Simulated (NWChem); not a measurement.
# Property calculation, with input and output: CuH$_{2}$ (charge −1)

System: CuH$_{2}$, charge −1, SMILES [H][Cu-][H].
Method: revPBE/pcseg-2, RKS, dispersion D3(BJ) (NWChem 7.3.0).

Some settings of this run were made unusual or wrong on purpose. The geometry comes from this level: GFN2-xTB.

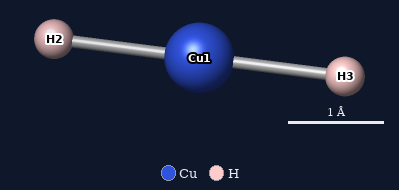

Figure 1. The structure as given in the input (ball-and-stick view, seen at an oblique angle; atoms are numbered from 1 in the order of the input). Sticks mark near contacts. Bond lengths as drawn: Cu–H 1.55 Å.

The input:
```
start cuh2
memory stack 880 mb heap 220 mb global 1100 mb
charge -1

geometry units angstrom noautosym nocenter noautoz
  load format xyz cuh2.xyz
end

basis spherical
  Cu library pcseg-2
  H library pcseg-2
end

dft
  xc revpbe cpbe96
  disp vdw 4
  grid fine
  convergence energy 1e-08
  iterations 100
  vectors input atomic swap 16 17
  mulliken
  print low
end

property
  esp
  efield
  mulliken
  electrondensity
end

task dft property
```

File cuh2.xyz:
```
3

Cu     0.000160     0.000090     0.000010
H     -0.017570    -0.021680     1.552660
H      0.017410     0.021590    -1.552670
```

Run on 1 thread of Intel Xeon (Granite Rapids), 64 GiB of memory available, shared host.

Run as:
```bash
nwchem cuh2.nw > cuh2.out
```

What the program printed:
```
Northwest Computational Chemistry Package (NWChem) 7.3.0
             --------------------------------------------------------

           Job information
           ---------------

    nwchem branch   = 7.3.0
    use scalapack   = T
    input           = cuh2.nw
    prefix          = cuh2.
    data base       = ./cuh2.db
    status          = startup
    nproc           =        1

           Memory information
           ------------------

    heap     =     28835838 doubles =      220.0 Mbytes
    stack    =    115343355 doubles =      880.0 Mbytes
    global   =    144179200 doubles =     1100.0 Mbytes (distinct from heap & stack)
    total    =    288358393 doubles =     2200.0 Mbytes
    verify   = yes
    hardfail = no

           Directory information
           ---------------------

  0 permanent = .
  0 scratch   = .

                                NWChem Input Module
                                -------------------

 Scaling coordinates for geometry "geometry" by  1.889725989
 (inverse scale =  0.529177249)

                             Geometry "geometry" -> ""
                             -------------------------

 Output coordinates in angstroms (scale by  1.889725989 to convert to a.u.)

  No.       Tag          Charge          X              Y              Z
 ---- ---------------- ---------- -------------- -------------- --------------
    1 Cu                  29.0000     0.00016000     0.00009000     0.00001000
    2 H                    1.0000    -0.01757000    -0.02168000     1.55266000
    3 H                    1.0000     0.01741000     0.02159000    -1.55267000

      Atomic Mass
      -----------

      Cu                62.929800
      H                  1.007825

 Effective nuclear repulsion energy (a.u.)      19.9346932241

            Nuclear Dipole moment (a.u.)
            ----------------------------
        X                 Y               Z
 ---------------- ---------------- ----------------
     0.0084659724     0.0047621095     0.0005291233

            XYZ format geometry
            -------------------
     3
 geometry
 Cu                    0.00016000     0.00009000     0.00001000
 H                    -0.01757000    -0.02168000     1.55266000
 H                     0.01741000     0.02159000    -1.55267000

 ==============================================================================
                                internuclear distances
 ------------------------------------------------------------------------------
       center one      |      center two      | atomic units |  angstroms
 ------------------------------------------------------------------------------
    2 H                |   1 Cu               |     2.93456  |     1.55290
    3 H                |   1 Cu               |     2.93460  |     1.55292
 ------------------------------------------------------------------------------
                         number of included internuclear distances:          2
 ==============================================================================

 ==============================================================================
                                 internuclear angles
 ------------------------------------------------------------------------------
        center 1       |       center 2       |       center 3       |  degrees
 ------------------------------------------------------------------------------
    2 H                |   1 Cu               |   3 H                |   179.98
 ------------------------------------------------------------------------------
                            number of included internuclear angles:          1
 ==============================================================================

                      Basis "ao basis" -> "" (spherical)
                      -----
  [basis functions not shown]

 Summary of "ao basis" -> "" (spherical)
 ------------------------------------------------------------------------------
       Tag                 Description            Shells   Functions and Types
 ---------------- ------------------------------  ------  ---------------------
 Cu                         pcseg-2                 16       56   6s4p3d2f1g
 H                          pcseg-2                  6       14   3s2p1d

  pbe96 is a nonlocal functional; adding pw91lda local functional.
                              NWChem Property Module
                              ----------------------

  itol2e modified to match energy
  convergence criterion.

                                 NWChem DFT Module
                                 -----------------

  Caching 1-el integrals
   Time after variat. SCF:      1.6

     ---------------------------------------------
      Total Density - Mulliken Population Analysis
     ---------------------------------------------

    Atom       Charge   Shell Charges
 -----------   ------   -------------------------------------------------------
    1 Cu  29    27.31   2.00  2.00  1.02  0.95  0.04  2.15  5.99  5.22  0.81 -0.02  4.07  2.04  1.04  0.00  0.00  0.00
    2 H    1     2.34   0.39  0.66  1.28  0.00  0.01 -0.00
    3 H    1     2.34   0.39  0.66  1.28  0.00  0.01 -0.00
   Time prior to 1st pass:      1.6

           Memory utilization after 1st SCF pass:
           Heap Space remaining (MW):        0.00                  43
          Stack Space remaining (MW):      115.34           115342804

   convergence    iter        energy       DeltaE   RMS-Dens  Diis-err    time
 ---------------- ----- ----------------- --------- --------- ---------  ------
 d= 0,ls=0.0,diis     1  -1635.7300251790 -1.66D+03  4.70D-01  1.08D+02     3.5
 d= 0,ls=0.0,diis     2  -1631.1082064083  4.62D+00  8.21D-02  1.43D+02     5.6
 d= 0,ls=0.0,diis     3  -1641.6094548537 -1.05D+01  3.90D-02  3.72D-01     7.5
 d= 0,ls=0.0,diis     4  -1641.3695969625  2.40D-01  2.00D-02  5.12D+00     9.2
 d= 0,ls=0.0,diis     5  -1641.5910022905 -2.21D-01  9.75D-03  1.40D+00    10.9
 d= 0,ls=0.0,diis     6  -1641.6705295539 -7.95D-02  2.87D-03  1.43D-01    12.8
  Resetting Diis
 d= 0,ls=0.0,diis     7  -1641.6784714460 -7.94D-03  2.43D-04  9.83D-04    14.8
 d= 0,ls=0.0,diis     8  -1641.6785341144 -6.27D-05  1.27D-04  1.39D-05    16.5
 d= 0,ls=0.0,diis     9  -1641.6785355182 -1.40D-06  7.20D-05  1.85D-05    18.4
 d= 0,ls=0.0,diis    10  -1641.6785361883 -6.70D-07  2.51D-05  2.69D-05    20.2
 d= 0,ls=0.0,diis    11  -1641.6785375413 -1.35D-06  6.26D-07  5.45D-09    22.1
 d= 0,ls=0.0,diis    12  -1641.6785375416 -2.92D-10  2.16D-07  4.43D-10    24.2

         Total DFT energy =    -1641.678537541565
      One electron energy =    -2335.661801681996
           Coulomb energy =      741.991921052087
    Exchange-Corr. energy =      -67.941494659287
 Nuclear repulsion energy =       19.934693224075

    Dispersion correction =       -0.001855476445

 Numeric. integr. density =       32.000000926136

     Total iterative time =     22.6s

     ---------------------------------------------
      Total Density - Mulliken Population Analysis
     ---------------------------------------------

    Atom       Charge   Shell Charges
 -----------   ------   -------------------------------------------------------
    1 Cu  29    29.10   2.00  2.00  1.16  0.81  0.40  0.74  6.00  5.55  0.48  0.19  7.14  1.91  0.72  0.00  0.00  0.00
    2 H    1     1.45   0.38  0.52  0.54  0.00  0.01  0.00
    3 H    1     1.45   0.38  0.52  0.54  0.00  0.01  0.00

     -------------------------------------------
      Total Density - Lowdin Population Analysis
     -------------------------------------------

    Atom       Charge   Shell Charges
 -----------   ------   -------------------------------------------------------
    1 Cu  29    29.09   2.00  2.00  1.08  0.85  0.39  0.55  5.96  4.99  1.04  0.44  6.79  2.24  0.77  0.00  0.00  0.00
    2 H    1     1.45   0.35  0.52  0.53  0.00  0.04  0.01
    3 H    1     1.45   0.35  0.52  0.53  0.00  0.04  0.01

          ----------------------------
          Mulliken population analysis
          ----------------------------

 Total      S,P,D,... shell population
 --------------------------------
    Atom          S        P        D        F        G
 --------------------------------------------------------------------------------------
     1 Cu     7.11528  12.21663   9.76861   0.00058   0.00001
     2 H      1.43692   0.01168   0.00084   0.00000   0.00000
     3 H      1.43693   0.01168   0.00084   0.00000   0.00000

          ----- Total      gross population on atoms ----

              1  Cu  29.0    29.10110
              2  H    1.0     1.44944
              3  H    1.0     1.44945

          ----- Bond indices -----
  1- 1   0.00000  1- 2   0.71617  1- 3   0.71616
  2- 1   0.71617  2- 2   0.00000  2- 3   0.08740
  3- 1   0.71616  3- 2   0.08740  3- 3   0.00000

 Large bond indices
 ------------------
  1   Cu-  2   H    0.71617
  1   Cu-  3   H    0.71616

                                                                Free electrons             Valency
                              Number of         Sum of          + Bond indices         - Bond indices
                Valency     Free electrons    Bond indices     =Mulliken charge     = Net spin population
     1  Cu      1.43233       27.66878          1.43233          29.10110                -0.00000
     2  H       0.80357        0.64588          0.80357           1.44944                 0.00000
     3  H       0.80356        0.64589          0.80356           1.44945                 0.00000

          ---------------------------------------------
          Electrostatic potential/diamagnetic shielding
          ---------------------------------------------

 1 a.u. = 9.07618 esu/cm ( or statvolts )
   Point      X         Y         Z     Total Potential(a.u.)   Diamagnetic shielding(a.u.)
    1 Cu   0.00030   0.00017   0.00002    -135.651753           136.333281
    2 H   -0.03320  -0.04097   2.93410      -1.397849            11.450452
    3 H    0.03290   0.04080  -2.93412      -1.397848            11.450320
 scftyp:RHF
 theory:dft

          --------------
          Electric field
          --------------

 1 a.u. = 0.171524 10**(-8) dyn/esu

   Atom       X         Y         Z                        Electric field (a.u.)
                                              X              Y              Z           Field
  ------------------------------------------------------------------------------------------------
    1 Cu   0.00030   0.00017   0.00002      -0.000007      -0.000004      -0.000000       0.000008
    2 H   -0.03320  -0.04097   2.93410      -0.000055      -0.000072       0.005378       0.005379
    3 H    0.03290   0.04080  -2.93412       0.000066       0.000078      -0.005374       0.005375

          ---------------------
          Electron/spin density
          ---------------------

 1 a.u. = 4.80286 10**(-10) esu

 Total electron density
 ----------------------
   Point      X         Y         Z      Density (a.u.)
    1 Cu   0.00030   0.00017   0.00002   16426.893145
    2 H   -0.03320  -0.04097   2.93410       0.380695
    3 H    0.03290   0.04080  -2.93412       0.380692

 Task  times  cpu:       24.5s     wall:       24.5s
 Total times  cpu:       24.5s     wall:       24.5s
```

What the run reported:

| quantity | value |
| --- | --- |
| outcome | converged |
| total energy | −1641.678538 hartree |
| dispersion energy | −0.001855 hartree |
| wall time | 25 s |
| peak memory | 0.21 GiB |

Diagnosis:

Some settings of this run were drawn to be unusual or wrong (swap set to [16, 17]). It converged; results that depend on the unusual settings are not reference values.
